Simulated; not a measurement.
The input:

```
crystal:
  lattice:
    - [4.5556714245, 0.0, 0.0]
    - [-2.2778357122, 3.9453271849, 0.0]
    - [0.0, 0.0, 24.2992253548]
  atoms:
    - { symbol: F, position: [0.0, 0.0, 0.3086518146] }
    - { symbol: Ra, position: [0.6666666667, 0.3333333333, 0.3469214517] }
    - { symbol: F, position: [0.3333333333, 0.6666666667, 0.3851910888] }
    - { symbol: F, position: [0.6666666667, 0.3333333333, 0.4617303629] }
    - { symbol: Ra, position: [0.3333333333, 0.6666666667, 0.5] }
    - { symbol: F, position: [0.0, 0.0, 0.5382696371] }
    - { symbol: F, position: [0.3333333333, 0.6666666667, 0.6148089112] }
    - { symbol: Ra, position: [0.0, 0.0, 0.6530785483] }
    - { symbol: F, position: [0.6666666667, 0.3333333333, 0.6913481854] }
basis:
  ecutwfc: 600
  ecutrho_ratio: 5
kpoints:
  mp_grid: { grid: [6, 6, 1] }
hamiltonian:
  xc: pbe
scf:
  occupations: { method: gaussian, width: 0.05 }
output:
  forces: true
  eigenvalues: true
  write_density: true
  write_potential: true
  elf: true
  volumetric_format: npy
efield:
  axis: 3
  dipole_correction: true
  ramp_width: 0.04
```

Run as:
```bash
dft run input.yaml --threads 2 --pin off --max-ram 5632MiB --backend cpu --events-out ev --progress --plain --runs-dir out
```

What does the potential across the slab give for the band edges against vacuum?

From the vacuum level at the right face the ionisation potential is 7.33 eV and the electron affinity 1.75 eV; the left face gives the same. The slab's gap, their difference before rounding, is 5.58 eV. The two vacuum levels agree, so the slab has no net dipole along its normal. The outermost atoms are 9.3 Å apart, which leaves 15.0 Å of vacuum in a cell 24.3 Å high.

Spin-orbit coupling is left out, which matters for Ra.

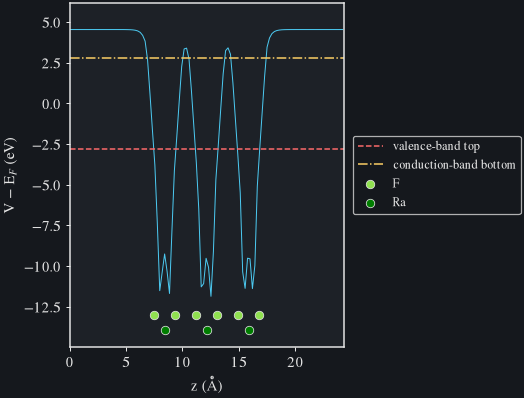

Plane-averaged electrostatic potential energy of an electron across the slab; circles at the bottom mark the heights of the atoms.

The PBE single point behind this (9 atoms in its input) took 20 s (wall time) on 2 threads of Arm Neoverse V2, with a peak memory of 1.6 GiB. The host was shared, so the time is rough. The program was a development build.
